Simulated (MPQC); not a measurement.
# One shape, several levels: C2H3O+ (SMILES CC#[O+])

Wanted: a comparison of 6 runs (HF/STO-3G, HF/3-21G, HF/def2-SVP, BP86/6-31G, PBE0/def2-SVP, MP2/def2-SVPD) of C2H3O+. 

Program for the calculation: MPQC 2.3.1.

### Step 1. Starting point

The species is C2H3O+ (6 atoms), meant as a singlet with charge +1. SMILES: `CC#[O+]`. The shape is that of a PBE0-D4/def2-TZVP optimisation.

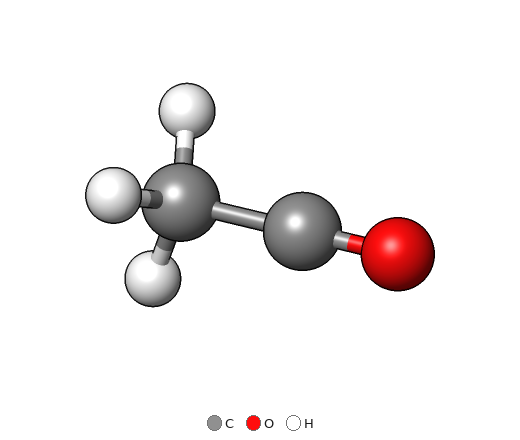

The structure, seen from a chosen angle (carbon grey, oxygen red, hydrogen white).

### Step 2. Energy and forces at HF/STO-3G (run 1)

The input, mol.in:

```
molecule<Molecule>: (
    symmetry = c1
    unit = bohr
    { atoms geometry } = {
        C  [ -0.60773592     0.58279154    -0.36396125 ]
        C  [ 1.16728383    -1.11985170     0.69919867 ]
        O  [ 2.55850020    -2.45286451     1.53200097 ]
        H  [ -0.13927282     0.84489655    -2.36820478 ]
        H  [ -2.50218636    -0.23810549    -0.15779213 ]
        H  [ -0.47639996     2.38332259     0.65856955 ]
    }
)
basis<GaussianBasisSet>: (
    name = "STO-3G"
    molecule = $:molecule
    basisdir = "."
    puream = yes
)
mpqc: (
    checkpoint = no
    savestate = no
    restart = no
    do_energy = yes
    do_gradient = yes
    optimize = no
    mole<CLHF>: (
        molecule = $:molecule
        basis = $:basis
        total_charge = 1
        memory = 1000000000
        print_evals = yes
        print_npa = yes
        maxiter = 120
        value_accuracy = 1e-08
        guess_wavefunction<CLHF>: (
            molecule = $:molecule
            total_charge = 1
            memory = 1000000000
            value_accuracy = 1e-3
            basis<GaussianBasisSet>: (
                name = "STO-2G"
                molecule = $:molecule
            )
        )
    )
)
```

The basis set STO-3G is read from a file made from the Basis Set Exchange's data (not shown).

On the command line:

```
$ mpqc -o mol.out mol.in
```

Log:

```text
MPQC: Massively Parallel Quantum Chemistry
[...]
      CLSCF::init: total charge = 1
[...]
      nbasis = 18
[...]
      iter     1 energy = -145.3931775281 delta = 3.98916e-01
[...]
  LUMO is    12   A =  -0.084194
  total scf energy = -150.1369319506
[...]
Value of the MolecularEnergy: -150.1369319506
  Gradient of the MolecularEnergy:
      1    0.0411201477
      2   -0.0393263839
      3    0.0246252605
      4    0.0245219912
      5   -0.0235390833
      6    0.0146938338
      7   -0.0687372421
      8    0.0659078755
      9   -0.0411620895
     10    0.0011877379
     11   -0.0010214493
     12    0.0003286433
[...]
      symmetry = c1
[...]
```

Wall time 0.18 s (1 thread of Arm Neoverse V1, shared host).

### Step 3. Energy and forces at HF/3-21G (run 2)

The input, input.in:

```
molecule<Molecule>: (
    symmetry = c1
    unit = angstrom
    { atoms geometry } = {
        C  [ -0.321600       0.308400      -0.192600 ]
        C  [ 0.617700      -0.592600       0.370000 ]
        O  [ 1.353900      -1.298000       0.810700 ]
        H  [ -0.073700       0.447100      -1.253200 ]
        H  [ -1.324100      -0.126000      -0.083500 ]
        H  [ -0.252100       1.261200       0.348500 ]
    }
)
basis<GaussianBasisSet>: (
    name = "3-21G"
    molecule = $:molecule
    basisdir = "."
    puream = yes
)
mpqc: (
    checkpoint = no
    savestate = no
    restart = no
    do_energy = yes
    do_gradient = yes
    optimize = no
    mole<CLHF>: (
        molecule = $:molecule
        basis = $:basis
        total_charge = 1
        memory = 1000000000
        print_evals = yes
        print_npa = yes
        maxiter = 120
        value_accuracy = 1e-08
        guess_wavefunction<CLHF>: (
            molecule = $:molecule
            total_charge = 1
            memory = 1000000000
            value_accuracy = 1e-3
            basis<GaussianBasisSet>: (
                name = "MINI (Huzinaga)"
                molecule = $:molecule
            )
        )
    )
)
```

The basis set 3-21G is read from a file made from the Basis Set Exchange's data (not shown).

On the command line:

```
$ mpqc -o input.out input.in
```

Log:

```text
MPQC: Massively Parallel Quantum Chemistry
[...]
      CLSCF::init: total charge = 1
[...]
      nbasis = 18
[...]
      iter     1 energy = -150.4709812945 delta = 3.97438e-01
[...]
  LUMO is    12   A =  -0.143236
  total scf energy = -151.2003825655
[...]
Value of the MolecularEnergy: -151.2003825655
  Gradient of the MolecularEnergy:
      1    0.0096812079
      2   -0.0091788774
      3    0.0057884203
      4   -0.0144627082
      5    0.0137621799
      6   -0.0086258146
      7    0.0010388439
      8   -0.0009379682
      9    0.0006033080
     10    0.0045185431
     11   -0.0017519750
     12   -0.0055877335
[...]
      symmetry = c1
[...]
```

Run time: 0.7 s. Hardware: 1 thread of Arm Neoverse V1, shared host.

Runs 3 to 5 aren't shown in full; the table further down has their settings and results.

### Step 4. Energy and gradient at MP2/def2-SVPD (run 6)

The input, mol.in:

```
% emacs should use -*- KeyVal -*- mode
molecule<Molecule>: (
  symmetry = c1
  unit = angstrom
  { atoms geometry } = {
    C  [ -0.321600     0.308400    -0.192600 ]
    C  [ 0.617700    -0.592600     0.370000 ]
    O  [ 1.353900    -1.298000     0.810700 ]
    H  [ -0.073700     0.447100    -1.253200 ]
    H  [ -1.324100    -0.126000    -0.083500 ]
    H  [ -0.252100     1.261200     0.348500 ]
  }
)
basis<GaussianBasisSet>: (
  name = "def2-SVPD"
  molecule = $:molecule
  basisdir = "."
  puream = yes
)
mpqc: (
  checkpoint = no
  savestate = no
  restart = no
  do_energy = yes
  do_gradient = yes
  optimize = no
  mole<MBPT2>: (
    molecule = $:molecule
    basis = $:basis
    memory = 1000000000
    method = mp
    nfzc = 3
    reference<CLHF>: (
      molecule = $:molecule
      basis = $:basis
      total_charge = 1
      memory = 1000000000
      print_evals = yes
      maxiter = 120
      value_accuracy = 1e-08
      guess_wavefunction<CLHF>: (
        molecule = $:molecule
        total_charge = 1
        memory = 1000000000
        value_accuracy = 1e-3
        basis<GaussianBasisSet>: (
          name = "STO-3G"
          molecule = $:molecule
        )
      )
    )
  )
)
```

The basis set def2-SVPD is read from a file made from the Basis Set Exchange's data (not shown).

On the command line:

```
$ mpqc mol.in > mol.out
```

Log:

```text
MPQC: Massively Parallel Quantum Chemistry
[...]
      CLSCF::init: total charge = 1
[...]
      nbasis = 18
[...]
      iter     1 energy = -149.8016047880 delta = 3.99257e-01
[...]
  LUMO is    12   A =  -0.139862
  total scf energy = -151.9473304988
[...]
  MP2 correlation energy [au]:         -0.448739960748
  MP2 energy [au]:                   -152.396070459530
[...]
Value of the MolecularEnergy: -152.3960704595
  Gradient of the MolecularEnergy:
      1    0.0087829722
      2   -0.0083340146
      3    0.0052564581
      4    0.0252007143
      5   -0.0242102155
      6    0.0151070731
      7   -0.0359241919
      8    0.0344597993
      9   -0.0215172996
     10   -0.0005072084
     11   -0.0004287317
     12    0.0026360974
[...]
        symmetry = c1
[...]
```

Wall time 41 s (1 thread of Arm Neoverse V1, shared host); peak memory 0.5 GiB.

### Step 5. The series

| run | level | starting guess | integration grid | energy (Eh) | HOMO energy (eV) | LUMO energy (eV) | HOMO–LUMO gap (eV) | wall time |
| --- | --- | --- | --- | --- | --- | --- | --- | --- |
| 1 | HF/STO-3G | STO-2G | – | -150.136932 | -22.48 | -2.29 | 20.19 | 0.18 s |
| 2 | HF/3-21G | MINI (Huzinaga) | – | -151.200383 | -23.03 | -3.90 | 19.13 | 0.7 s |
| 3 | HF/def2-SVP | 3-21G | – | -151.940131 | -23.06 | -3.76 | 19.30 | 4.2 s |
| 4 | BP86/6-31G | STO-3G | xfine | -152.867072 | -17.77 | -9.69 | 8.08 | 12 s |
| 5 | PBE0/def2-SVP | STO-3G | xfine | -152.632945 | -19.21 | -8.30 | 10.91 | 39 s |
| 6 | MP2/def2-SVPD | STO-3G | – | -152.396070 | -23.04 | -3.81 | 19.24 | 41 s |

### Step 6. What came out

| quantity | value |
| --- | --- |
| run 6: total energy | -152.39607 Eh |
| run 6: HOMO energy (Hartree–Fock orbitals) | -23.04 eV |
| run 6: LUMO energy (Hartree–Fock orbitals) | -3.81 eV |
| run 6: HOMO–LUMO gap (Hartree–Fock orbitals) | 19.24 eV |
| run 6: correlation energy (3 core orbitals frozen) | -448.7 mEh |
| run 6: largest force on an atom | 2.789 eV/Å |

What this shows: Over runs 1, 2, 3, 4, 5 the HOMO–LUMO gap runs from 8.08 eV (BP86/6-31G) to 20.19 eV (HF/STO-3G). The two ends differ in method and basis. Totals of different functionals can't be ranked against each other. In run 1 the basis is minimal, so the values are rough. All runs together took 97 s, the longest 41 s.
